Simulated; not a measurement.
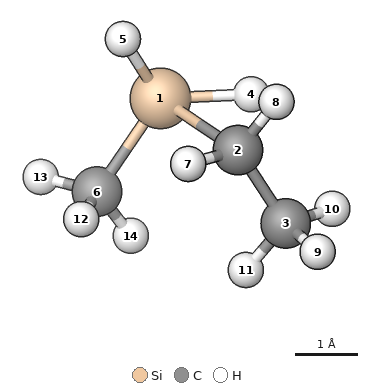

This is the input geometry for a relaxation of C3H10Si (started from a transition state, displaced along its imaginary mode). A ball-and-stick model, seen at a tilt.

The calculation used RKS PBE0-D4/def2-TZVP.

Input file:
```yaml
crystal:
  periodic: [false, false, false]
  atoms:
    - {symbol: Si, position_ang: [-0.190513, 1.456353, 0.335405]}
    - {symbol: C, position_ang: [1.009587, -0.318508, 0.488459]}
    - {symbol: C, position_ang: [0.990840, -1.172599, -0.755468]}
    - {symbol: H, position_ang: [1.033336, 1.312243, -0.514161]}
    - {symbol: H, position_ang: [0.027087, 1.828136, 1.758688]}
    - {symbol: C, position_ang: [-1.827819, 0.606702, 0.002043]}
    - {symbol: H, position_ang: [0.451075, -0.720606, 1.319196]}
    - {symbol: H, position_ang: [2.015637, -0.032159, 0.796480]}
    - {symbol: H, position_ang: [1.508564, -2.120588, -0.571010]}
    - {symbol: H, position_ang: [1.483586, -0.703580, -1.617688]}
    - {symbol: H, position_ang: [-0.030634, -1.417429, -1.060750]}
    - {symbol: H, position_ang: [-1.921098, -0.247230, 0.678801]}
    - {symbol: H, position_ang: [-2.674547, 1.275584, 0.167095]}
    - {symbol: H, position_ang: [-1.875000, 0.253682, -1.027189]}
basis:
  gaussian: {orbitals: def2-TZVP}
hamiltonian: {xc: pbe0, dispersion: d4}
relax: {f_tol: 0.005, max_steps: 200}
```

Launched with:
```bash
dft run in.yaml --threads 4 --pin off --events-out ev --progress --plain --max-ram 9574MiB
```

> Where does the relaxation end?

Over 11 accepted moves (13 points after the start) the energy falls by 234.5 kJ/mol. The largest force component goes from 2.4 to 0.0013 eV/Å. The line search rejected the trial steps at points 5, 9 of the run, counted from 0. The largest move after the best rigid fit is that of H4, 0.88 Å. Largest moves by element: H 0.88 Å, Si 0.40 Å, C 0.13 Å. Near-neighbour distances that change, for instance: Si1–C2 2.148 → 1.878 Å, C2–H7 1.079 → 1.096 Å, C2–C3 1.509 → 1.526 Å, C2–H8 1.090 → 1.096 Å. Bond angles that change, for instance: C2–Si1–H4 60.3° → 109.1°, C2–Si1–H5 93.2° → 109.4°, H4–Si1–C6 124.7° → 109.3°.

Step by step:

```
step  E − E(0), kJ/mol  largest force component, eV/Å      note
   0              0.00                         2.3979          
   1            -91.62                         3.0759          
   2           -172.76                         1.8746          
   3           -210.59                         1.4732          
   4           -227.09                         0.4047          
   5           -224.41                         1.0513  rejected
   6           -232.80                         0.0969          
   7           -233.99                         0.0600          
   8           -234.44                         0.0275          
   9           -233.52                         0.2853  rejected
  10           -234.50                         0.0050          
  11           -234.53                         0.0238          
  12           -234.53                         0.0107          
  13           -234.53                         0.0013
```

The structure at the end:

```xyz
14

Si   -0.0538    1.0943    0.4159
C     1.0207   -0.4414    0.5385
C     1.0663   -1.2679   -0.7436
H     0.4942    1.9898   -0.6452
H    -0.0030    1.8400    1.7068
C    -1.8315    0.6690    0.0079
H     0.6534   -1.0511    1.3719
H     2.0304   -0.1246    0.8222
H     1.7180   -2.1393   -0.6399
H     1.4399   -0.6779   -1.5850
H     0.0747   -1.6355   -1.0199
H    -2.2603    0.0136    0.7703
H    -2.4452    1.5712   -0.0440
H    -1.9037    0.1599   -0.9562
```

The end point in the same view:

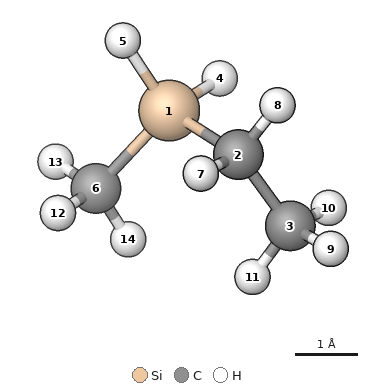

The PBE0-D4/def2-TZVP run behind this (14 atoms in its input) needed 33 s on 4 threads of Arm Neoverse V2. The host was shared with other jobs. The program was a development build.
